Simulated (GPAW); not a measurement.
# YCl3 monolayer: work function by functional and basis, part 2 of 2

Aim: the work function of both faces of YCl3 monolayer, and its spread over functionals and bases. Where a layer proves gapped, the work function hangs on where the smearing puts the Fermi level, and the band edges take its place.

GPAW 26.7.0; GPAW, PAW setups; layer in a repeated cell with vacuum, relaxation of atoms and in-plane cell (the session's first sound run).

So far, upper work function (eV): step 3 (plane waves, PBE) 5.79; step 4 (RPBE) 5.72.

### Step 5. Self-consistent run: xc = "LDA"

Level of this step: GPAW, PAW setups; slab in vacuum (GPAW).

The same geometry under LDA, to see how far the functional moves the levels against the vacuum.

run.py reads:

```python
import json
import numpy as np
from ase import Atoms
from gpaw import GPAW, PW

slab = Atoms(
    ['Cl', 'Cl', 'Cl', 'Y', 'Y', 'Cl', 'Cl', 'Cl'],
    positions=[
        [4.34880, 0.00000, 7.00000],
        [-2.17440, 3.76617, 7.00000],
        [1.30472, 2.25985, 7.00000],
        [-0.00000, 4.01735, 8.49705],
        [3.47912, 2.00867, 8.49705],
        [2.60944, -0.00000, 9.99410],
        [-1.30472, 2.25985, 9.99410],
        [2.17440, 3.76617, 9.99410]],
    cell=[[6.95825, 0.0, 0.0], [-3.47912, 6.02602, 0.0], [0.0, 0.0, 16.9941]],
    pbc=[True, True, False])

slab.calc = GPAW(mode=PW(400), xc='LDA', kpts={'size': (6, 6, 1), 'gamma': True},
                 occupations={'name': 'fermi-dirac', 'width': 0.05}, nbands='160%',
                 convergence={'density': 1e-05}, maxiter=200,
                 poissonsolver={'dipolelayer': 'xy'},
                 symmetry={'tolerance': 1e-3}, txt='slab.txt')
result = {}
energy = slab.get_potential_energy()
fermi = slab.calc.get_fermi_level()
v = slab.calc.get_electrostatic_potential().mean((0, 1)) - fermi
n = slab.calc.get_pseudo_density().mean((0, 1))
L = slab.cell[2, 2]
z = np.arange(len(v)) * L / len(v)
low, high = slab.positions[:, 2].min(), slab.positions[:, 2].max()
below, above = np.interp([low - 4.8, high + 4.8], z, v)
slopes = [np.interp(x, z, np.gradient(v, z)) for x in (low - 4.8, high + 4.8)]
eps = np.array([[slab.calc.get_eigenvalues(k, s) for k in range(len(slab.calc.get_ibz_k_points()))]
                for s in range(slab.calc.get_number_of_spins())]) - fermi
top, bottom = eps[eps < 0].max(), eps[eps > 0].min()
dipole = slab.get_dipole_moment()[2]
print(f'energy {energy:.4f} eV, Fermi level {fermi:.4f} eV, dipole {dipole:.5f} e A')
print(f'potential 4.8 A off the faces, from the Fermi level: lower {below:.4f} eV, upper {above:.4f} eV')
print(f'slope of the potential there: lower {slopes[0]:.5f}, upper {slopes[1]:.5f} eV/A')
print(f'nearest levels on the mesh: {top:.4f} and {bottom:.4f} eV')
print('magnetic moment', round(slab.get_magnetic_moment(), 3))
result.update(energy=energy, fermi=fermi, dipole=dipole, below=below, above=above, slopes=slopes, edges=[top, bottom],
              z=z.tolist(), v=v.tolist(), n=n.tolist(), positions=slab.positions.tolist(),
              forces=slab.get_forces(apply_constraint=False).tolist(), moments=slab.get_magnetic_moments().tolist())
json.dump(result, open('result.json', 'w'))
```

Launch:

```bash
$ OMP_NUM_THREADS=1 OPENBLAS_NUM_THREADS=1 python run.py
```

What it wrote:

```text
energy -41.7132 eV, Fermi level -3.2035 eV, dipole 0.00006 e A
potential 4.8 A off the faces, from the Fermi level: lower 5.9799 eV, upper 5.9799 eV
slope of the potential there: lower -0.00004, upper 0.00004 eV/A
nearest levels on the mesh: -2.5710 and 2.3743 eV
magnetic moment 0.0
```

Wall time 1.8 min (1 thread of Arm Neoverse V1, shared host); peak memory 0.4 GiB.

This step gave:

| Quantity | Value |
| --- | --- |
| dipole along the normal | 6.48e-5 e·Å |
| levels nearest the Fermi level on the mesh | -2.571, 2.374 eV from the Fermi level |
| upper work function | 5.980 eV |
| lower work function | 5.980 eV |
| upper ionisation energy | 8.551 eV |

The electrostatic potential energy of an electron (without an applied field's), less the Fermi level, planar mean by z:

```
z (Å)  electrostatic potential energy of an electron (without an applied field's), less the Fermi level, planar mean (eV)
    0                                                                                                                5.98
    1                                                                                                                5.98
    2                                                                                                                5.98
    3                                                                                                                5.98
    4                                                                                                                5.98
    5                                                                                                                5.94
    6                                                                                                                4.83
    7                                                                                                               -9.83
    8                                                                                                               -3.09
    9                                                                                                               -3.03
   10                                                                                                               -9.78
   11                                                                                                                4.85
   12                                                                                                                5.94
   13                                                                                                                5.98
   14                                                                                                                5.98
   15                                                                                                                5.98
   16                                                                                                                5.98
```

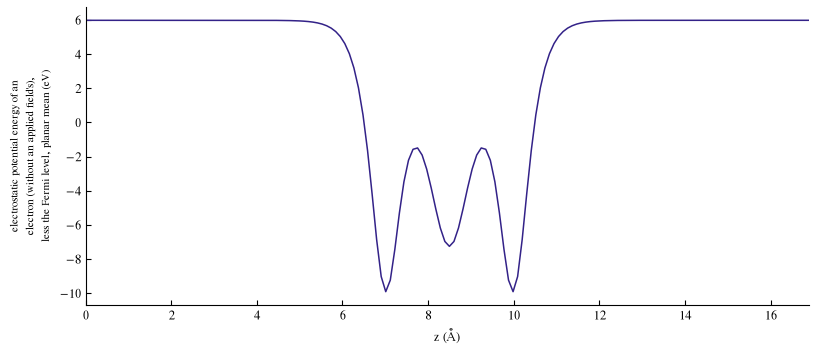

Electrostatic potential energy of an electron (without an applied field's), less the Fermi level, planar mean, plotted against z.

The highest filled level lies 2.57 eV under the Fermi level, so the ionisation energy from the upper face is 5.980 + 2.57 = 8.551 eV, against 8.390 eV in the base run.

### Step 6. OptPBE vdW: xc = "optPBE-vdW"

The same geometry under optPBE-vdW, to see how far the functional moves the levels against the vacuum (the van der Waals functionals take revPBE setups).

run.py, as its differences from that of step 5:

```diff
@@ -19,3 +19,3 @@
 
-slab.calc = GPAW(mode=PW(400), xc='LDA', kpts={'size': (6, 6, 1), 'gamma': True},
+slab.calc = GPAW(mode=PW(400), xc='optPBE-vdW', kpts={'size': (6, 6, 1), 'gamma': True},
                  occupations={'name': 'fermi-dirac', 'width': 0.05}, nbands='160%',
```

What it wrote:

```text
energy -98.8880 eV, Fermi level -3.0819 eV, dipole 0.00006 e A
potential 4.8 A off the faces, from the Fermi level: lower 5.9058 eV, upper 5.9058 eV
slope of the potential there: lower -0.00005, upper 0.00005 eV/A
nearest levels on the mesh: -2.6769 and 2.4856 eV
magnetic moment 0.0
```

Elapsed: 2.4 min, on 1 thread; peak memory 0.88 GiB.

This step gave:

```yaml
dipole_along_the_normal: 6.33e-5 e·Å
levels_nearest_the_fermi_level_on_the_mesh: -2.677, 2.486 eV from the Fermi level
upper_work_function: 5.906 eV
lower_work_function: 5.906 eV
upper_ionisation_energy: 8.583 eV
```

Electrostatic potential energy of an electron (without an applied field's), less the Fermi level, planar mean against z:

```
z (Å)  electrostatic potential energy of an electron (without an applied field's), less the Fermi level, planar mean (eV)
    0                                                                                                                5.91
    1                                                                                                                5.91
    2                                                                                                                5.91
    3                                                                                                                5.91
    4                                                                                                                5.90
    5                                                                                                                5.86
    6                                                                                                                4.72
    7                                                                                                               -10.0
    8                                                                                                               -3.42
    9                                                                                                               -3.35
   10                                                                                                               -9.97
   11                                                                                                                4.74
   12                                                                                                                5.86
   13                                                                                                                5.90
   14                                                                                                                5.91
   15                                                                                                                5.91
   16                                                                                                                5.91
```

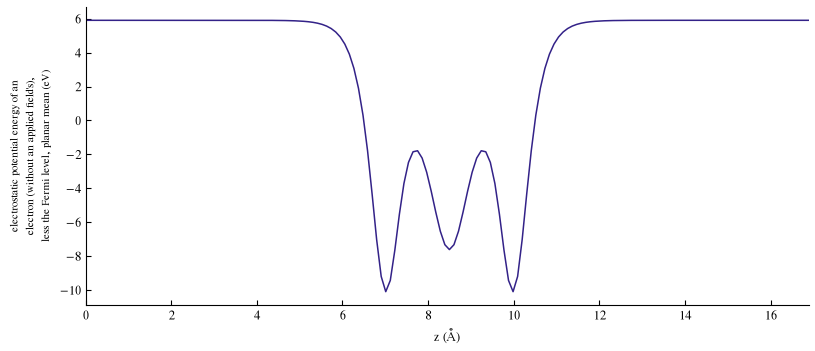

Electrostatic potential energy of an electron (without an applied field's), less the Fermi level, planar mean against z.

The highest filled level lies 2.68 eV under the Fermi level, so the ionisation energy from the upper face is 5.906 + 2.68 = 8.583 eV, against 8.390 eV in the base run.

### Step 7. Self-consistent run: xc = "vdW-DF2"

The same geometry under vdW-DF2, to see how far the functional moves the levels against the vacuum (the van der Waals functionals take revPBE setups).

run.py, as its differences from that of step 6:

```diff
@@ -19,3 +19,3 @@
 
-slab.calc = GPAW(mode=PW(400), xc='optPBE-vdW', kpts={'size': (6, 6, 1), 'gamma': True},
+slab.calc = GPAW(mode=PW(400), xc='vdW-DF2', kpts={'size': (6, 6, 1), 'gamma': True},
                  occupations={'name': 'fermi-dirac', 'width': 0.05}, nbands='160%',
```

What it wrote:

```text
energy -369.5675 eV, Fermi level -3.1403 eV, dipole 0.00006 e A
potential 4.8 A off the faces, from the Fermi level: lower 5.9929 eV, upper 5.9929 eV
slope of the potential there: lower -0.00009, upper 0.00009 eV/A
nearest levels on the mesh: -2.7578 and 1.8814 eV
magnetic moment 0.0
```

Wall time 2.4 min (1 thread); peak memory 0.87 GiB.

Numbers from this step:

* levels nearest the Fermi level on the mesh: -2.758, 1.881 eV from the Fermi level
* upper work function: 5.993 eV
* lower work function: 5.993 eV
* upper ionisation energy: 8.751 eV

The highest filled level lies 2.76 eV under the Fermi level, so the ionisation energy from the upper face is 5.993 + 2.76 = 8.751 eV, against 8.390 eV in the base run.

### Step 8. Self-consistent run: xc = "revPBE"

The same geometry under revPBE, to see how far the functional moves the levels against the vacuum.

run.py, as its differences from that of step 7:

```diff
@@ -19,3 +19,3 @@
 
-slab.calc = GPAW(mode=PW(400), xc='vdW-DF2', kpts={'size': (6, 6, 1), 'gamma': True},
+slab.calc = GPAW(mode=PW(400), xc='revPBE', kpts={'size': (6, 6, 1), 'gamma': True},
                  occupations={'name': 'fermi-dirac', 'width': 0.05}, nbands='160%',
```

What it wrote:

```text
energy -37.1007 eV, Fermi level -2.9336 eV, dipole 0.00006 e A
potential 4.8 A off the faces, from the Fermi level: lower 5.7234 eV, upper 5.7234 eV
slope of the potential there: lower -0.00005, upper 0.00005 eV/A
nearest levels on the mesh: -2.5986 and 2.6175 eV
magnetic moment 0.0
```

The job ended after 2 min (1 thread; peak memory 0.41 GiB).

Numbers from this step:

| Property | Result |
| --- | --- |
| levels nearest the Fermi level on the mesh | -2.599, 2.618 eV from the Fermi level |
| upper work function | 5.723 eV |
| lower work function | 5.723 eV |
| upper ionisation energy | 8.322 eV |

The highest filled level lies 2.60 eV under the Fermi level, so the ionisation energy from the upper face is 5.723 + 2.60 = 8.322 eV, against 8.390 eV in the base run.

### Step 9. Real-space grid: mode = "fd"

A real-space grid is a second complete basis, so it checks the plane-wave result.

run.py, as its differences from that of step 8:

```diff
@@ -3,3 +3,3 @@
 from ase import Atoms
-from gpaw import GPAW, PW
+from gpaw import GPAW
 
@@ -19,3 +19,3 @@
 
-slab.calc = GPAW(mode=PW(400), xc='revPBE', kpts={'size': (6, 6, 1), 'gamma': True},
+slab.calc = GPAW(mode='fd', h=0.18, xc='PBE', kpts={'size': (6, 6, 1), 'gamma': True},
                  occupations={'name': 'fermi-dirac', 'width': 0.05}, nbands='160%',
```

What it wrote:

```text
energy -38.5722 eV, Fermi level -5.8028 eV, dipole 0.00000 e A
potential 4.8 A off the faces, from the Fermi level: lower 5.8028 eV, upper 5.8028 eV
slope of the potential there: lower -0.00001, upper 0.00001 eV/A
nearest levels on the mesh: -2.5866 and 2.5499 eV
magnetic moment 0.0
```

Run time: 6.2 min. Hardware: 1 thread; peak memory 1.3 GiB.

This step gave:

| Item | Value |
| --- | --- |
| dipole along the normal | 3.18e-7 e·Å |
| levels nearest the Fermi level on the mesh | -2.587, 2.550 eV from the Fermi level |
| upper work function | 5.803 eV |
| lower work function | 5.803 eV |
| upper ionisation energy | 8.389 eV |

The highest filled level lies 2.59 eV under the Fermi level, so the ionisation energy from the upper face is 5.803 + 2.59 = 8.389 eV, against 8.390 eV in the base run.

### Step 10. Atomic orbitals: mode = "lcao"

Atom-centred orbitals end a few angstrom from the surface, which tests how much the density's tail matters.

run.py, as its differences from that of step 9:

```diff
@@ -19,4 +19,4 @@
 
-slab.calc = GPAW(mode='fd', h=0.18, xc='PBE', kpts={'size': (6, 6, 1), 'gamma': True},
-                 occupations={'name': 'fermi-dirac', 'width': 0.05}, nbands='160%',
+slab.calc = GPAW(mode='lcao', basis='dzp', h=0.18, xc='PBE', kpts={'size': (6, 6, 1), 'gamma': True},
+                 occupations={'name': 'fermi-dirac', 'width': 0.05}, nbands='120%',
                  convergence={'density': 1e-05}, maxiter=200,
```

What it wrote:

```text
energy -36.3631 eV, Fermi level -5.2521 eV, dipole 0.00000 e A
potential 4.8 A off the faces, from the Fermi level: lower 5.2521 eV, upper 5.2521 eV
slope of the potential there: lower -0.00000, upper 0.00000 eV/A
nearest levels on the mesh: -3.0462 and 1.9653 eV
magnetic moment 0.0
```

The job ended after 46 s (1 thread; peak memory 0.47 GiB).

Numbers from this step:

| Item | Value |
| --- | --- |
| dipole along the normal | 3.56e-7 e·Å |
| levels nearest the Fermi level on the mesh | -3.046, 1.965 eV from the Fermi level |
| upper work function | 5.252 eV |
| lower work function | 5.252 eV |
| upper ionisation energy | 8.298 eV |

The highest filled level lies 3.05 eV under the Fermi level, so the ionisation energy from the upper face is 5.252 + 3.05 = 8.298 eV, against 8.390 eV in the base run.

### Step 11. All levels side by side

Times are for 1 thread of Arm Neoverse V1, shared host. Results by setting:

```
no.         run  upper ionisation energy (eV)     time  memory (GiB)
  1          pw                         8.390  1.9 min          0.41
  2        RPBE                         8.335    2 min          0.41
  3         LDA                         8.551  1.8 min           0.4
  4  optPBE vdW                         8.583  2.4 min          0.88
  5     vdW DF2                         8.751  2.4 min          0.87
  6      revPBE                         8.322    2 min          0.41
  7          fd                         8.389  6.2 min           1.3
  8        lcao                         8.298     46 s          0.47
```

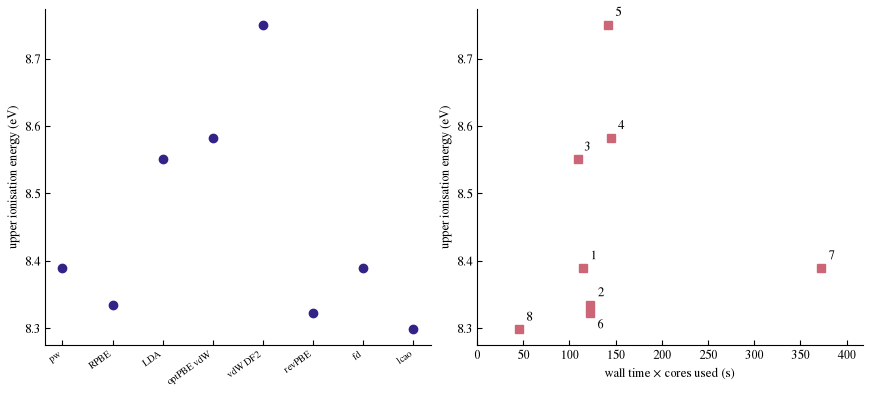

The series as plots; the last panel sets the first result against cost, with the runs numbered as in the table.

### Step 12. Side by side

Results and costs are gathered.

This step: comparison of work functions, dipole and cost (GPAW 26.7.0).

Ladder, by row:

```
      step  code  work function, upper (eV)  work function, lower (eV)  dipole (e Å)  wall time (s)  peak memory (GiB)  threads
        pw  GPAW                      5.788                      5.788       6.35e-5          115.2               0.41        1
      RPBE  GPAW                      5.724                      5.724       6.32e-5          122.8               0.41        1
       LDA  GPAW                       5.98                       5.98       6.48e-5          108.8                0.4        1
optPBE-vdW  GPAW                      5.906                      5.906       6.33e-5            145               0.88        1
   vdW-DF2  GPAW                      5.993                      5.993       6.33e-5          141.8               0.87        1
    revPBE  GPAW                      5.723                      5.723       6.33e-5          122.5               0.41        1
        fd  GPAW                      5.803                      5.803       3.18e-7          372.7               1.33        1
      lcao  GPAW                      5.252                      5.252       3.56e-7          45.68               0.47        1
```

### Step 13. A changed run

One more run, with changed settings.

This step: GPAW, PAW setups; slab in vacuum (GPAW 26.7.0).

run.py, as its differences from that of step 10:

```diff
@@ -3,3 +3,3 @@
 from ase import Atoms
-from gpaw import GPAW
+from gpaw import GPAW, PW
 
@@ -19,5 +19,5 @@
 
-slab.calc = GPAW(mode='lcao', basis='dzp', h=0.18, xc='PBE', kpts={'size': (6, 6, 1), 'gamma': True},
-                 occupations={'name': 'fermi-dirac', 'width': 0.05}, nbands='120%',
-                 convergence={'density': 1e-05}, maxiter=200,
+slab.calc = GPAW(mode=PW(60), xc='PBE', kpts={'size': (6, 6, 1), 'gamma': True},
+                 occupations={'name': 'fermi-dirac', 'width': 0.05}, nbands='160%',
+                 convergence={'density': 1e-05}, maxiter=50,
                  poissonsolver={'dipolelayer': 'xy'},
```

What it wrote:

```text
energy 136.0350 eV, Fermi level -2.1629 eV, dipole 0.00006 e A
potential 4.8 A off the faces, from the Fermi level: lower 5.8367 eV, upper 5.8367 eV
slope of the potential there: lower -0.10079, upper 0.10079 eV/A
nearest levels on the mesh: -3.7391 and 1.8117 eV
magnetic moment 0.0
```

Wall time 9.2 s (1 thread); peak memory 0.14 GiB.

The run finished. A setting was moved off its sound value on purpose, so it serves as a test and not as the result.

The fault put into the input: a cutoff far too low (ecut = 60).

### Step 14. What came out

```yaml
work_function_both_faces_fermi_level_placed_in_the_gap_by_the_smearing: 5.79 eV
ionisation_energy_from_the_upper_face_highest_filled_level_on_the_mesh: 8.39 eV
electron_affinity_from_the_upper_face_lowest_empty_kohn_sham_level_on_the_mesh: 3.25 eV
dipole_along_the_normal: 6.4e-5 e Å, near the numerical noise
```

What this shows: With plane waves and PBE the ionisation energy from the upper face is 8.39 eV and the Kohn-Sham electron affinity 3.25 eV. The levels nearest the Fermi level on the mesh lie 5.14 eV apart, so the slab is gapped there: the smearing puts the Fermi level inside the gap, and from either face the ionisation energy is the work function plus 2.6 eV. Both are Kohn-Sham levels on the mesh, and semilocal gaps are too small, so the affinity tends to come out too large and the ionisation energy too small. Work functions of a gapped slab move with the place of the Fermi level in the gap; over the runs without a planted fault the highest filled level on the mesh lies 8.30 (lcao) to 8.75 eV (vdW-DF2) under the upper vacuum level. The layer's cell and atoms come from the relaxation; spin-orbit coupling and temperature are left out.

[Logs are printed without paths, hosts, clocks, repeated set-up lines and the standing remarks that a program may print on its own settings, such as how far it seeks lower states.]

[Hosts, paths, dates, database ids (printed as entryN), source tags and the programs' standing remarks are cut or masked in the printed files.]
